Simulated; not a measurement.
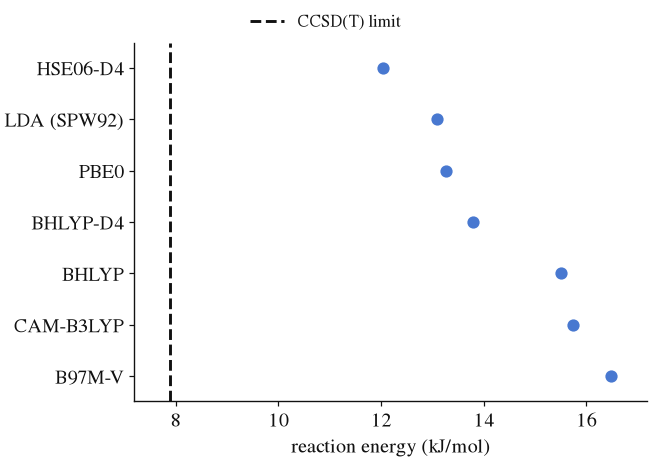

Electronic reaction energy of CH₅NO₂ (NC(O)O) + NH₃ (N) → CH₆N₂O (NC(N)O) + H₂O (O) (SMILES in brackets) at several levels (functionals in def2-TZVPP unless a basis is named), isolated molecules at PBE0-D4 triple-zeta geometries, minima by their frequencies, no zero-point or thermal terms. The line is frozen-core CCSD(T) at the basis limit (MP2 extrapolated from triple and quadruple zeta, plus CCSD(T) less MP2 in a smaller set). No dispersion term is added to PBE0, BHLYP and CAM-B3LYP.

What do zero-point energy and temperature add?

Answer. Zero-point change −1.5 kJ/mol; at 298.15 K and 1 bar the CCSD(T) limit plus thermal terms gives an enthalpy of reaction of 6.9 and a free energy of 7.2 kJ/mol (harmonic PBE0-D4 modes, ideal gas).

Give the values.

Answer.
```csv
level,kJ/mol,less CCSD(T) limit
HSE06-D4,12.0,4.2
LDA (SPW92),13.1,5.2
PBE0,13.3,5.4
BHLYP-D4,13.8,5.9
BHLYP,15.5,7.6
CAM-B3LYP,15.7,7.9
B97M-V,16.5,8.6
CCSD(T) limit,7.9,0.0
```
